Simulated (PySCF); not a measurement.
C2H8OSi (dimethylsilanol)

```yaml
atoms:
  - { symbol: C, position_ang: [-1.4368, 0.7259, 0.1314] }
  - { symbol: Si, position_ang: [-0.0649, -0.3752, -0.5205] }
  - { symbol: C, position_ang: [1.5959, 0.2271, 0.1096] }
  - { symbol: O, position_ang: [-0.3241, -1.9783, -0.1119] }
  - { symbol: H, position_ang: [-1.3008, 1.7632, -0.2147] }
  - { symbol: H, position_ang: [-1.4504, 0.7432, 1.2333] }
  - { symbol: H, position_ang: [-2.4219, 0.3785, -0.2157] }
  - { symbol: H, position_ang: [-0.0745, -0.3707, -2.0117] }
  - { symbol: H, position_ang: [2.4096, -0.4270, -0.2393] }
  - { symbol: H, position_ang: [1.6250, 0.2491, 1.2111] }
  - { symbol: H, position_ang: [1.8034, 1.2484, -0.2482] }
  - { symbol: H, position_ang: [-0.3576, -2.1840, 0.8261] }
```

Geometry: PBE0-D3(BJ)/def2-SVP.

Method: PySCF 2.14.0, density-fitted response routines, DFT single point, gas phase, functional wB97X.

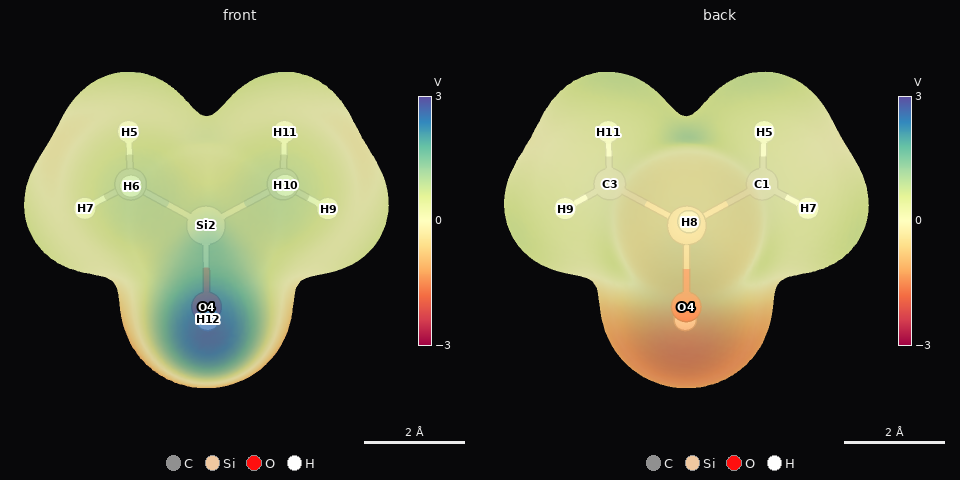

Figure 1. The electrostatic potential painted on the density surface at 0.002 e/bohr³, seen from the front and from behind; red is negative and blue positive.

Question: Where is the surface potential most negative and most positive?

Answer: The most negative region (about −1.6 V) lies over O4, the most positive (about +2.5 V) over H12. O4 is a likely acceptor of a hydrogen bond.

Question: What dipole moment does the calculation give?

Answer: Its dipole moment is 1.95 D.

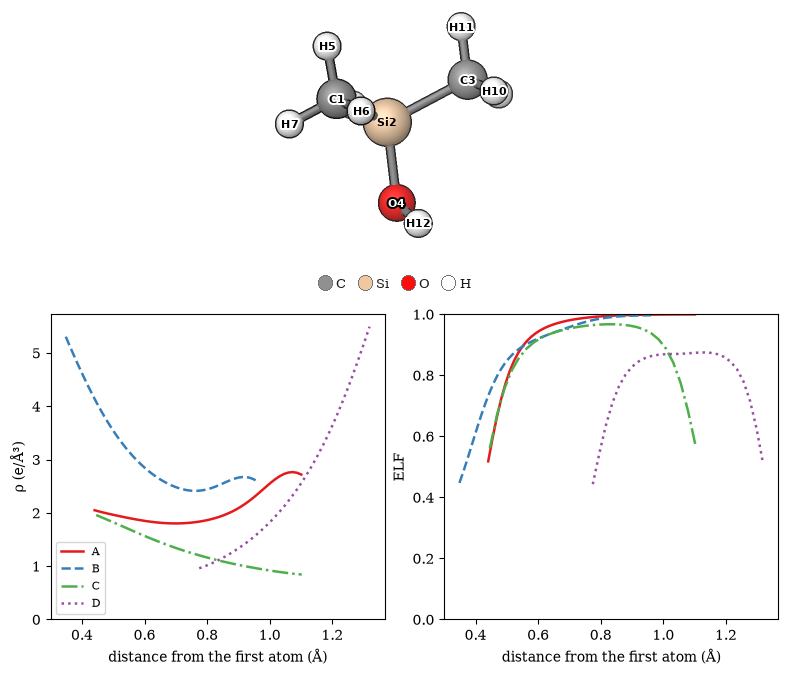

Figure 2. Total electron density and ELF along straight lines between neighbouring atoms. The curves leave out the atomic cores. The structure is drawn too.

Question: Which curve belongs to which contact (C–H, C–Si, O–H and Si–O)? The first atom named is at distance zero.

Answer: Curve A: C–H (1.10 Å): ρ at the midpoint is about 1.9 e/Å³; the ELF climbs to about 1 towards the hydrogen, as it does in any bond to H; a covalent bond by its length. Curve B: O–H (0.96 Å): the density is about 3.7 e/Å³ at the midpoint; the ELF climbs to about 1 towards the hydrogen; a covalent bond by its length. Curve C: C–Si (1.88 Å): ρ is about 0.98 e/Å³ halfway; the ELF peaks at about 0.95 between the atoms: a covalent bond. Curve D: Si–O (1.67 Å): ρ is about 1.1 e/Å³ halfway; the ELF peaks at about 0.85 between the atoms, as expected for a shared but strongly polarised pair.

The PySCF run behind this (12 atoms in its input) took 10 s (wall time) on one thread of Arm Neoverse V1, with a peak memory of 0.8 GiB. The host was shared with other jobs, which can slow a run.
